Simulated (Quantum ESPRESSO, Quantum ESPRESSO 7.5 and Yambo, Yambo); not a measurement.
**SnS2 (1T monolayer): G0W0 with Yambo, start to end**

Aim: the G0W0 gap of SnS2 (1T monolayer) on PBE, step by step.

Main program and level: Quantum ESPRESSO 7.5 and Yambo 5.3.0; PBE and many-body steps on it, plane waves.

## 1. Starting point

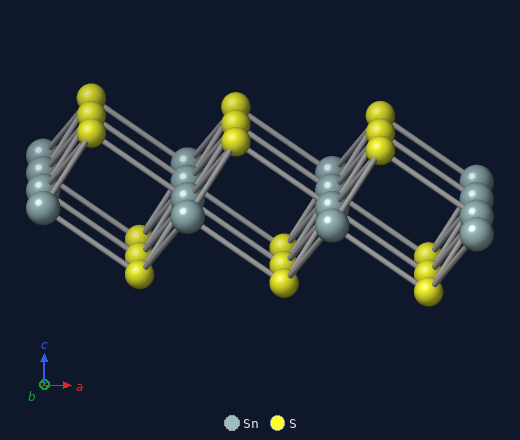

The cell as given, nearly edge on (tin teal, sulfur yellow). 3×3×1 cells are drawn. Some periodic images of atoms are drawn too.

The cell holds 3 atoms: 1 Sn and 2 S. Its edges and angles: a = 3.705 Å, b = 3.705 Å, c = 15.000 Å, α = 90.0°, β = 90.0°, γ = 120.0°. Vacuum lies along c.

The structure was relaxed with PBE. The runs that relaxed it are not among those shown.

## 2. Ground state

This step: Quantum ESPRESSO 7.5; DFT, PBE, plane waves, norm-conserving pseudopotentials.

The ground-state density comes first.

pw.in

```
&control
  calculation = 'scf'
  prefix = 'x'
  outdir = 'o'
  pseudo_dir = 'pseudo'
/
&system
  ibrav = 0
  nat = 3
  ntyp = 2
  ecutwfc = 64.0
  nbnd = 18
  force_symmorphic = .true.
/
&electrons
  conv_thr = 1e-10
  electron_maxstep = 80
  mixing_beta = 0.5
/
ATOMIC_SPECIES
  Sn 118.71 Sn.upf
  S 32.06 S.upf
CELL_PARAMETERS angstrom
  3.7050159767 -0.0000000002 0.0000000000
  -1.8525079882 3.2086379573 0.0000000000
  0.0000000000 0.0000000000 15.0000000000
ATOMIC_POSITIONS crystal
  Sn 0.0000000000 0.0000000000 0.5000000000
  S 0.3333333333 0.6666666667 0.5986845022
  S 0.6666666667 0.3333333333 0.4013154978
K_POINTS automatic
  9 9 1 0 0 0
```

On the command line:

```
$ OMP_NUM_THREADS=1 mpirun -n 4 pw.x -nk 4 -in pw.in > pw.out
```

The program printed:

```text
Program PWSCF v.7.5 starts

     This program is part of the open-source Quantum ESPRESSO suite
     for quantum simulation of materials; please cite
         "P. Giannozzi et al., J. Phys.:Condens. Matter 21 395502 (2009);
         "P. Giannozzi et al., J. Phys.:Condens. Matter 29 465901 (2017);
         "P. Giannozzi et al., J. Chem. Phys. 152 154105 (2020);
     in publications or presentations arising from this work. More details at
     Message from routine setup:
     using ibrav=0 with symmetry is DISCOURAGED, use correct ibrav instead

     G-vector sticks info

     bravais-lattice index     =            0
     lattice parameter (alat)  =       7.0015  a.u.
     unit-cell volume          =    1203.3686 (a.u.)^3
     number of atoms/cell      =            3
     number of atomic types    =            2
     number of electrons       =        26.00
     number of Kohn-Sham states=           18
     kinetic-energy cutoff     =      64.0000  Ry
     charge density cutoff     =     256.0000  Ry
     scf convergence threshold =      1.0E-10
     mixing beta               =       0.5000
     number of iterations used =            8  plain     mixing
     Exchange-correlation= PBE
                           (   1   4   3   4   0   0   0)

     celldm(1)=   7.001465  celldm(2)=   0.000000  celldm(3)=   0.000000
     celldm(4)=   0.000000  celldm(5)=   0.000000  celldm(6)=   0.000000

     crystal axes: (cart. coord. in units of alat)
               a(1) = (   1.000000  -0.000000   0.000000 )
               a(2) = (  -0.500000   0.866025   0.000000 )
               a(3) = (   0.000000   0.000000   4.048566 )

     reciprocal axes: (cart. coord. in units 2 pi/alat)
               b(1) = (  1.000000  0.577350 -0.000000 )
               b(2) = (  0.000000  1.154701 -0.000000 )
               b(3) = ( -0.000000 -0.000000  0.247001 )
     Pseudo is Norm-conserving + core correction, Zval = 14.0
     Generated using ONCVPSP code by D. R. Hamann
     Using radial grid of 1628 points,  6 beta functions with:
     Pseudo is Norm-conserving + core correction, Zval =  6.0
     Generated using ONCVPSP code by D. R. Hamann
     Using radial grid of 1146 points,  6 beta functions with:
     Sn               14.00   118.71000     Sn( 1.00)
     S                 6.00    32.06000     S ( 1.00)

     12 Sym. Ops., with inversion, found

   Cartesian axes

     site n.     atom                  positions (alat units)
         1        Sn     tau(   1) = (   0.0000000   0.0000000   2.0242828  )
         2        S      tau(   2) = (  -0.0000000   0.5773503   2.4238134  )
         3        S      tau(   3) = (   0.5000000   0.2886751   1.6247521  )

     number of k points=    12
                       cart. coord. in units 2pi/alat
        k(    1) = (   0.0000000   0.0000000   0.0000000), wk =   0.0246914
        k(    2) = (   0.0000000   0.1283001   0.0000000), wk =   0.1481481
        k(    3) = (   0.0000000   0.2566001   0.0000000), wk =   0.1481481
        k(    4) = (   0.0000000   0.3849002   0.0000000), wk =   0.1481481
        k(    5) = (   0.0000000   0.5132002   0.0000000), wk =   0.1481481
        k(    6) = (   0.1111111   0.1924501   0.0000000), wk =   0.1481481
        k(    7) = (   0.1111111   0.3207501   0.0000000), wk =   0.2962963
        k(    8) = (   0.1111111   0.4490502   0.0000000), wk =   0.2962963
        k(    9) = (   0.1111111   0.5773503   0.0000000), wk =   0.1481481
        k(   10) = (   0.2222222   0.3849002   0.0000000), wk =   0.1481481
        k(   11) = (   0.2222222   0.5132002   0.0000000), wk =   0.2962963
        k(   12) = (   0.3333333   0.5773503   0.0000000), wk =   0.0493827

     Dense  grid:    83179 G-vectors     FFT dimensions: (  36,  36, 150)

     Initial potential from superposition of free atoms

     starting charge      25.9984, renormalised to      26.0000
     Starting wfcs are   17 randomized atomic wfcs +    1 random wfcs

     per-process dynamical memory:    62.6 Mb

     Self-consistent Calculation

     iteration #  1     ecut=    64.00 Ry     beta= 0.50

     Threshold (ethr) on eigenvalues was too large:
     Diagonalizing with lowered threshold

     total energy              =    -201.80780259 Ry
     estimated scf accuracy    <       0.13602819 Ry

     iteration #  2     ecut=    64.00 Ry     beta= 0.50

     total energy              =    -201.83576925 Ry
     estimated scf accuracy    <       0.02950080 Ry

     iteration #  3     ecut=    64.00 Ry     beta= 0.50

     total energy              =    -201.84225337 Ry
     estimated scf accuracy    <       0.00320809 Ry

     iteration #  4     ecut=    64.00 Ry     beta= 0.50

     total energy              =    -201.84257917 Ry
     estimated scf accuracy    <       0.00038451 Ry

     iteration #  5     ecut=    64.00 Ry     beta= 0.50

     total energy              =    -201.84260326 Ry
     estimated scf accuracy    <       0.00002172 Ry

     iteration #  6     ecut=    64.00 Ry     beta= 0.50

     total energy              =    -201.84260998 Ry
     estimated scf accuracy    <       0.00000220 Ry

     iteration #  7     ecut=    64.00 Ry     beta= 0.50

     total energy              =    -201.84261035 Ry
     estimated scf accuracy    <       0.00000014 Ry

     iteration #  8     ecut=    64.00 Ry     beta= 0.50

     total energy              =    -201.84261040 Ry
     estimated scf accuracy    <       0.00000002 Ry

     iteration #  9     ecut=    64.00 Ry     beta= 0.50

     total energy              =    -201.84261040 Ry
     estimated scf accuracy    <          8.0E-09 Ry

     iteration # 10     ecut=    64.00 Ry     beta= 0.50

     total energy              =    -201.84261040 Ry
     estimated scf accuracy    <          4.3E-10 Ry

     iteration # 11     ecut=    64.00 Ry     beta= 0.50

     total energy              =    -201.84261040 Ry
     estimated scf accuracy    <          1.0E-10 Ry

     iteration # 12     ecut=    64.00 Ry     beta= 0.50

     End of self-consistent calculation

          k = 0.0000 0.0000 0.0000 ( 10387 PWs)   bands (ev):

   -22.5243 -22.5243 -22.4890 -22.4667 -22.4667 -14.9946 -13.3083  -6.5755
    -2.4915  -2.2234  -2.2234  -1.8697  -1.8697   0.5237   2.0343   3.6264
     3.6264   4.5820

          k = 0.0000 0.1283 0.0000 ( 10371 PWs)   bands (ev):

   -22.5301 -22.5174 -22.4844 -22.4713 -22.4667 -14.8650 -13.2176  -6.6229
    -3.1125  -2.5800  -2.4346  -2.3399  -1.7718   0.9565   2.6184   3.5027
     3.9067   4.8619

          k = 0.0000 0.2566 0.0000 ( 10381 PWs)   bands (ev):

   -22.5476 -22.5029 -22.4838 -22.4688 -22.4644 -14.4904 -12.9859  -6.9156
    -4.4016  -3.1999  -3.1456  -2.3098  -1.7969   0.9011   3.0404   4.2975
     4.4592   5.1522

          k = 0.0000 0.3849 0.0000 ( 10378 PWs)   bands (ev):

     [... further k-points ...]

     highest occupied, lowest unoccupied level (ev):    -1.7718   -0.1522

!    total energy              =    -201.84261040 Ry
     estimated scf accuracy    <          1.5E-11 Ry

     The total energy is the sum of the following terms:
     one-electron contribution =    -565.27202752 Ry
     hartree contribution      =     289.26418190 Ry
     xc contribution           =     -56.81361178 Ry
     ewald contribution        =     130.97884699 Ry

     convergence has been achieved in  12 iterations

     XML data file, charge density, pseudopotentials, collected wavefunctions

=------------------------------------------------------------------------------=
   JOB DONE.
=------------------------------------------------------------------------------=
```

Elapsed: 15 s, on 4 MPI ranks of Arm Neoverse V1, shared host; peak memory 0.44 GiB; 61 s of CPU time.

This step gave:

```yaml
total_energy: -2746.2086 eV
gap: 1.620 eV
k_of_the_valence_top: 0, 0.1111, 0
k_of_the_conduction_bottom: 0, 0.4444, 0
least_direct_gap: 1.838 eV
```

The gap is indirect, with the least direct gap 0.22 eV higher.

## 3. Bands along the symmetry lines

The cheap functional maps the bands first; the places of the edges decide which points the dearer methods must see.

pw.in

```
&control
  calculation = 'bands'
  prefix = 'x'
  outdir = 'o'
  pseudo_dir = 'pseudo'
/
&system
  ibrav = 0
  nat = 3
  ntyp = 2
  ecutwfc = 64.0
  nbnd = 19
  force_symmorphic = .true.
/
&electrons
  conv_thr = 1e-9
  electron_maxstep = 80
  diago_full_acc = .true.
  diago_thr_init = 5e-6
/
ATOMIC_SPECIES
  Sn 118.71 Sn.upf
  S 32.06 S.upf
CELL_PARAMETERS angstrom
  3.7050159767 -0.0000000002 0.0000000000
  -1.8525079882 3.2086379573 0.0000000000
  0.0000000000 0.0000000000 15.0000000000
ATOMIC_POSITIONS crystal
  Sn 0.0000000000 0.0000000000 0.5000000000
  S 0.3333333333 0.6666666667 0.5986845022
  S 0.6666666667 0.3333333333 0.4013154978
K_POINTS crystal
  25
  0.00000000 0.00000000 0.00000000 1
  0.06250000 0.00000000 0.00000000 1
  0.12500000 0.00000000 0.00000000 1
  0.18750000 0.00000000 0.00000000 1
  0.25000000 0.00000000 0.00000000 1
  0.31250000 0.00000000 0.00000000 1
  0.37500000 0.00000000 0.00000000 1
  0.43750000 0.00000000 0.00000000 1
  0.50000000 0.00000000 0.00000000 1
  0.47916667 0.04166667 0.00000000 1
  0.45833333 0.08333333 0.00000000 1
  0.43750000 0.12500000 0.00000000 1
  0.41666666 0.16666666 0.00000000 1
  0.39583333 0.20833333 0.00000000 1
  0.37500000 0.25000000 0.00000000 1
  0.35416666 0.29166666 0.00000000 1
  0.33333333 0.33333333 0.00000000 1
  0.29166666 0.29166666 0.00000000 1
  0.25000000 0.25000000 0.00000000 1
  0.20833333 0.20833333 0.00000000 1
  0.16666666 0.16666666 0.00000000 1
  0.12500000 0.12500000 0.00000000 1
  0.08333333 0.08333333 0.00000000 1
  0.04166667 0.04166667 0.00000000 1
  0.00000000 0.00000000 0.00000000 1
```

The program printed:

```text
[banner, memory and clock lines left out]
Program PWSCF v.7.5 starts

     Atomic positions and unit cell read from directory:
     o/x.save/

     Message from routine setup:
     using ibrav=0 with symmetry is DISCOURAGED, use correct ibrav instead

     G-vector sticks info

     bravais-lattice index     =            0
     lattice parameter (alat)  =       7.0015  a.u.
     unit-cell volume          =    1203.3686 (a.u.)^3
     number of atoms/cell      =            3
     number of atomic types    =            2
     number of electrons       =        26.00
     number of Kohn-Sham states=           19
     kinetic-energy cutoff     =      64.0000  Ry
     charge density cutoff     =     256.0000  Ry
     Exchange-correlation= PBE
                           (   1   4   3   4   0   0   0)

     celldm(1)=   7.001465  celldm(2)=   0.000000  celldm(3)=   0.000000
     celldm(4)=   0.000000  celldm(5)=   0.000000  celldm(6)=   0.000000

     crystal axes: (cart. coord. in units of alat)
               a(1) = (   1.000000  -0.000000   0.000000 )
               a(2) = (  -0.500000   0.866025   0.000000 )
               a(3) = (   0.000000   0.000000   4.048566 )

     reciprocal axes: (cart. coord. in units 2 pi/alat)
               b(1) = (  1.000000  0.577350 -0.000000 )
               b(2) = (  0.000000  1.154701 -0.000000 )
               b(3) = ( -0.000000 -0.000000  0.247001 )
     Pseudo is Norm-conserving + core correction, Zval = 14.0
     Generated using ONCVPSP code by D. R. Hamann
     Using radial grid of 1628 points,  6 beta functions with:
     Pseudo is Norm-conserving + core correction, Zval =  6.0
     Generated using ONCVPSP code by D. R. Hamann
     Using radial grid of 1146 points,  6 beta functions with:
     Sn               14.00   118.71000     Sn( 1.00)
     S                 6.00    32.06000     S ( 1.00)

     12 Sym. Ops., with inversion, found

   Cartesian axes

     site n.     atom                  positions (alat units)
         1        Sn     tau(   1) = (   0.0000000   0.0000000   2.0242828  )
         2        S      tau(   2) = (  -0.0000000   0.5773503   2.4238134  )
         3        S      tau(   3) = (   0.5000000   0.2886751   1.6247521  )

     number of k points=    25
                       cart. coord. in units 2pi/alat
        k(    1) = (   0.0000000   0.0000000   0.0000000), wk =   0.0800000
        k(    2) = (   0.0625000   0.0360844   0.0000000), wk =   0.0800000
        k(    3) = (   0.1250000   0.0721688   0.0000000), wk =   0.0800000
[...]
[... 13 further rows ...]
        k(   24) = (   0.0416667   0.0721688   0.0000000), wk =   0.0800000
        k(   25) = (   0.0000000   0.0000000   0.0000000), wk =   0.0800000

     Dense  grid:    83179 G-vectors     FFT dimensions: (  36,  36, 150)

     The potential is recalculated from file :
     o/x.save/charge-density

     Starting wfcs are   17 randomized atomic wfcs +    2 random wfcs

     Band Structure Calculation

     End of band structure calculation

          k = 0.0000 0.0000 0.0000 ( 10387 PWs)   bands (ev):

   -22.5243 -22.5243 -22.4891 -22.4668 -22.4668 -14.9947 -13.3083  -6.5755
    -2.4915  -2.2234  -2.2234  -1.8697  -1.8697   0.5237   2.0343   3.6264
     3.6264   4.5820   4.9078

          k = 0.0625 0.0361 0.0000 ( 10353 PWs)   bands (ev):

   -22.5261 -22.5220 -22.4876 -22.4682 -22.4667 -14.9534 -13.2789  -6.5877
[...]
3.7211   4.6865   4.9368

          k = 0.1250 0.0722 0.0000 ( 10371 PWs)   bands (ev):

[...]
3.9722   4.9139   5.0399

[...]
k = 0.0417 0.0722 0.0000 ( 10353 PWs)   bands (ev):

[...]
3.7578   4.7177   4.9465

          k = 0.0000 0.0000 0.0000 ( 10387 PWs)   bands (ev):

   -22.5243 -22.5243 -22.4891 -22.4668 -22.4668 -14.9947 -13.3083  -6.5755
    -2.4915  -2.2234  -2.2234  -1.8697  -1.8697   0.5237   2.0343   3.6264
     3.6264   4.5820   4.9078

     XML data file, pseudopotentials, collected wavefunctions
```

Wall time 9.9 s (4 MPI ranks); peak memory 0.35 GiB; 39 s of CPU time.

Numbers from this step:

```
gap                        : 1.556 eV
k of the valence top       : 0.125, 0, 0
k of the conduction bottom : 0.5, 0, 0
least direct gap           : 1.792 eV
```

The gap is 1.556 eV, −0.064 eV from the run before at this level.

The electronic bands at the labelled points (eV, zero at the top of the highest filled band):

| point | band 10 | band 11 | band 12 | band 13 | band 14 | band 15 | band 16 | band 17 |
| --- | --- | --- | --- | --- | --- | --- | --- | --- |
| Γ | -0.46 | -0.46 | -0.10 | -0.10 | 2.29 | 3.80 | 5.39 | 5.39 |
| M | -2.16 | -1.90 | -0.43 | -0.24 | 1.56 | 4.80 | 6.41 | 6.43 |
| K | -3.41 | -2.99 | -0.56 | -0.56 | 2.63 | 6.18 | 6.18 | 7.44 |
| Γ | -0.46 | -0.46 | -0.10 | -0.10 | 2.29 | 3.80 | 5.39 | 5.39 |

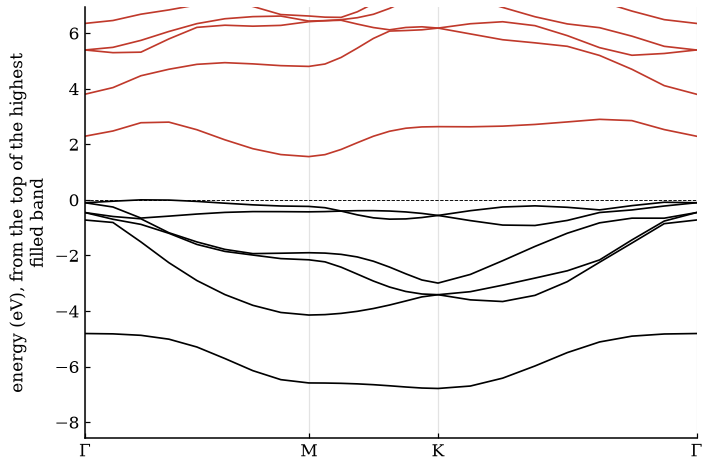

Electronic bands along the path; lines of filled and empty bands in two colours.

## 4. Empty states on the mesh, 6×6×1 mesh, 109 bands

The sums over transitions need many empty states on a uniform mesh; this step solves for them.

pw.in

```
&control
  calculation = 'nscf'
  prefix = 'x'
  outdir = 'o'
  pseudo_dir = 'pseudo'
/
&system
  ibrav = 0
  nat = 3
  ntyp = 2
  ecutwfc = 64.0
  nbnd = 109
  force_symmorphic = .true.
/
&electrons
  conv_thr = 1e-9
  electron_maxstep = 80
  diago_full_acc = .true.
  diago_thr_init = 5e-6
/
ATOMIC_SPECIES
  Sn 118.71 Sn.upf
  S 32.06 S.upf
CELL_PARAMETERS angstrom
  3.7050159767 -0.0000000002 0.0000000000
  -1.8525079882 3.2086379573 0.0000000000
  0.0000000000 0.0000000000 15.0000000000
ATOMIC_POSITIONS crystal
  Sn 0.0000000000 0.0000000000 0.5000000000
  S 0.3333333333 0.6666666667 0.5986845022
  S 0.6666666667 0.3333333333 0.4013154978
K_POINTS automatic
  6 6 1 0 0 0
```

The program printed:

```text
[banner, memory and clock lines left out]
Program PWSCF v.7.5 starts

     Atomic positions and unit cell read from directory:
     o/x.save/

     Message from routine setup:
     using ibrav=0 with symmetry is DISCOURAGED, use correct ibrav instead

     G-vector sticks info

     bravais-lattice index     =            0
     lattice parameter (alat)  =       7.0015  a.u.
     unit-cell volume          =    1203.3686 (a.u.)^3
     number of atoms/cell      =            3
     number of atomic types    =            2
     number of electrons       =        26.00
     number of Kohn-Sham states=          109
     kinetic-energy cutoff     =      64.0000  Ry
     charge density cutoff     =     256.0000  Ry
     Exchange-correlation= PBE
                           (   1   4   3   4   0   0   0)

     celldm(1)=   7.001465  celldm(2)=   0.000000  celldm(3)=   0.000000
     celldm(4)=   0.000000  celldm(5)=   0.000000  celldm(6)=   0.000000

     crystal axes: (cart. coord. in units of alat)
               a(1) = (   1.000000  -0.000000   0.000000 )
               a(2) = (  -0.500000   0.866025   0.000000 )
               a(3) = (   0.000000   0.000000   4.048566 )

     reciprocal axes: (cart. coord. in units 2 pi/alat)
               b(1) = (  1.000000  0.577350 -0.000000 )
               b(2) = (  0.000000  1.154701 -0.000000 )
               b(3) = ( -0.000000 -0.000000  0.247001 )
     Pseudo is Norm-conserving + core correction, Zval = 14.0
     Generated using ONCVPSP code by D. R. Hamann
     Using radial grid of 1628 points,  6 beta functions with:
     Pseudo is Norm-conserving + core correction, Zval =  6.0
     Generated using ONCVPSP code by D. R. Hamann
     Using radial grid of 1146 points,  6 beta functions with:
     Sn               14.00   118.71000     Sn( 1.00)
     S                 6.00    32.06000     S ( 1.00)

     12 Sym. Ops., with inversion, found

   Cartesian axes

     site n.     atom                  positions (alat units)
         1        Sn     tau(   1) = (   0.0000000   0.0000000   2.0242828  )
         2        S      tau(   2) = (  -0.0000000   0.5773503   2.4238134  )
         3        S      tau(   3) = (   0.5000000   0.2886751   1.6247521  )

     number of k points=     7
                       cart. coord. in units 2pi/alat
        k(    1) = (   0.0000000   0.0000000   0.0000000), wk =   0.0555556
        k(    2) = (   0.0000000   0.1924501   0.0000000), wk =   0.3333333
        k(    3) = (   0.0000000   0.3849002   0.0000000), wk =   0.3333333
        k(    4) = (  -0.0000000  -0.5773503   0.0000000), wk =   0.1666667
        k(    5) = (   0.1666667   0.2886751   0.0000000), wk =   0.3333333
        k(    6) = (   0.1666667   0.4811252   0.0000000), wk =   0.6666667
        k(    7) = (   0.3333333   0.5773503   0.0000000), wk =   0.1111111

     Dense  grid:    83179 G-vectors     FFT dimensions: (  36,  36, 150)

     The potential is recalculated from file :
     o/x.save/charge-density

     Starting wfcs are   17 randomized atomic wfcs +   92 random wfcs

     Band Structure Calculation

     End of band structure calculation

          k = 0.0000 0.0000 0.0000 ( 10387 PWs)   bands (ev):

   -22.5243 -22.5243 -22.4891 -22.4668 -22.4668 -14.9947 -13.3083  -6.5755
    -2.4915  -2.2234  -2.2234  -1.8697  -1.8697   0.5237   2.0343   3.6264
     3.6264   4.5820   4.9078   6.3607   7.6146   7.6146   7.7836   8.2246
[...]
37.1544  37.6359  37.6359  37.8117  39.0160

          k = 0.0000 0.1925 0.0000 ( 10387 PWs)   bands (ev):

[...]
37.1981  37.3326  37.4571  37.8760  38.3449

          k = 0.0000 0.3849 0.0000 ( 10378 PWs)   bands (ev):

[...]
32.0134  32.3645  33.0092  33.3320  33.4810  33.5442  33.5729  34.0510
    34.1913  34.4612  34.8216  35.1462  35.4695  35.5356  35.8165  36.0493
    36.3735  36.6427  36.7302  36.9176  37.1075

          k =-0.0000-0.5774 0.0000 ( 10420 PWs)   bands (ev):

     [... further k-points ...]

     highest occupied, lowest unoccupied level (ev):    -1.7653   -0.2100

     XML data file, pseudopotentials, collected wavefunctions
```

Run time: 24 s. Hardware: 4 MPI ranks; peak memory 0.66 GiB; 94 s of CPU time.

Numbers from this step:

```
gap                                                           : 1.555 eV
k of the valence top                                          : 0, 0.1667, 0
k of the conduction bottom                                    : 0, -0.5, 0
least direct gap                                              : 1.792 eV
k points computed                                             : 7
lowest point of the top converged band, above the valence top : 38.68 eV
```

On this mesh the gap is 1.555 eV.

(Part 1 of 2 ends here.)

[Paths, hosts, dates, memory and timing lines, banners, echoed tables and standing remarks are left out of the program output.]

[Logs are printed without paths, hosts, clocks, repeated set-up lines and the standing remarks that a program may print on its own settings, such as how far it seeks lower states.]

[Runs of the session that timed out or met a known fault of the program may be left out.]

[Hosts, paths, dates, database ids (printed as entryN), source tags and the programs' standing remarks are cut or masked in the printed files.]
